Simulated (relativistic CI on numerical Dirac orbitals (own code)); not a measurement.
Co²⁺: relativistic CI calculation

System: Co²⁺.
Method: Dirac-Coulomb-Breit CI, KLI orbitals optimised for each configuration, model QED (radiative potential, 1s self-energy scaled to tabulated hydrogen-like ionisation energies), valence Slater integrals scaled by 0.8, multiplet model of core-to-valence dipole absorption in a parametric crystal field (relativistic CI on numerical Dirac orbitals, in-house).

Input:
```
atom Co  Z=27  charge=2  electrons=25
nucleus A=59  rms_radius_fm=3.7875
hamiltonian dirac-coulomb  breit=on  qed=on  c_scale=1
orbitals kli  potential=per-configuration
slater_scale 0.8
correlation none
mixing on
configurations
  [Ar] 3d7
  [He] 2s2 2p5 3s2 3p6 3d8
end
absorption L2,3 T=80 lorentz=0.6 gauss=0.3
crystal_field Oh 10Dq=31850
```

The program writes its results to a structured record and prints no log; tables and figures of this report are taken from that record.

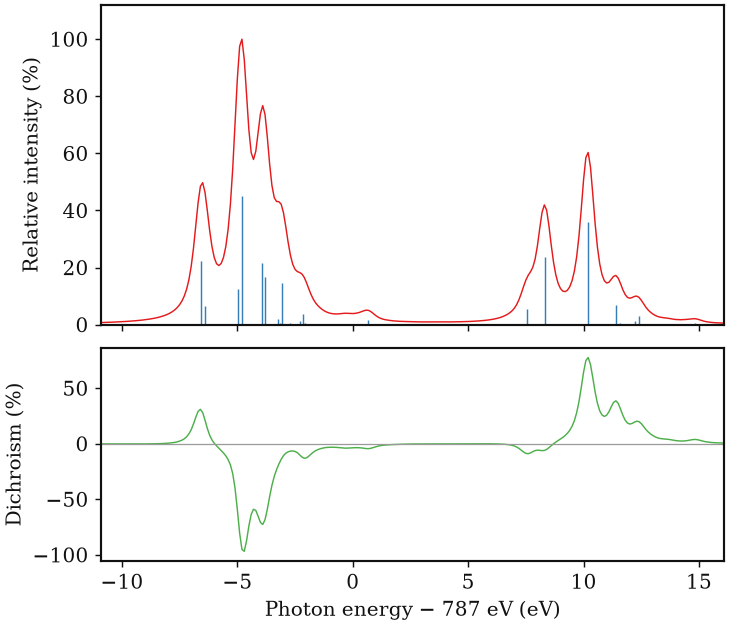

*L₂,₃ X-ray absorption of Co²⁺ (cobalt, Z = 27), [Ar] 3d⁷, in a field of Oh symmetry with 10Dq = 31,850 cm⁻¹. Sticks are the strongest transitions, on a scale of their own. Multiplet model: relativistic Dirac–Coulomb–Breit theory, one configuration a step, Slater integrals scaled by 0.8, 80 K, Voigt broadening (Lorentzian 0.6 eV, Gaussian 0.3 eV full widths), computed with a radial Dirac CI code. Dichroism is for the ground state at zero temperature, magnetised by an exchange field of 10 meV on Sz.*

The main maxima lie at 780.5 eV (50), 782.2 eV (100), 783.1 eV (77), 795.3 eV (42), 797.2 eV (60), 798.4 eV (17) and 799.3 eV (10), heights in % of the largest; the centroid is at 787.4 eV. The lower edge holds 0.66 of the intensity (branching ratio, edges parted at 790 eV, split at the minimum of the curve and uncertain by about 0.02), and the core spin-orbit splitting of the orbitals is 15.4 eV. The ground state has S = 0.50. The circular dichroism (Δm = −1 less Δm = +1) is largest at 782.3 eV, −97 % of the isotropic maximum; its integrals over the lower and upper edge are −0.112 and 0.098 of the sum over the three polarisations. The magnetised ground state has ⟨Lz⟩ = −0.06 and ⟨Sz⟩ = −0.50.

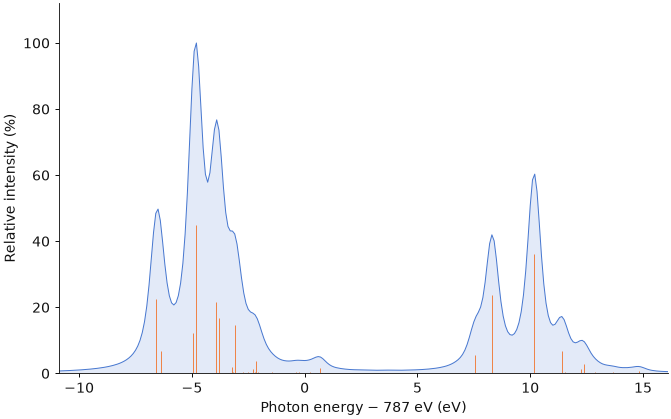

*L₂,₃ X-ray absorption of Co²⁺, [Ar] 3d⁷, in a field of Oh symmetry with 10Dq = 31,850 cm⁻¹.*

The ground state has S = 0.50.

Results in brief:

- outcome: converged
- hardware: 1 CPU thread, shared host

Remarks:

Caveats: free-ion energies, so absolute edge positions are off by a few eV from solids.
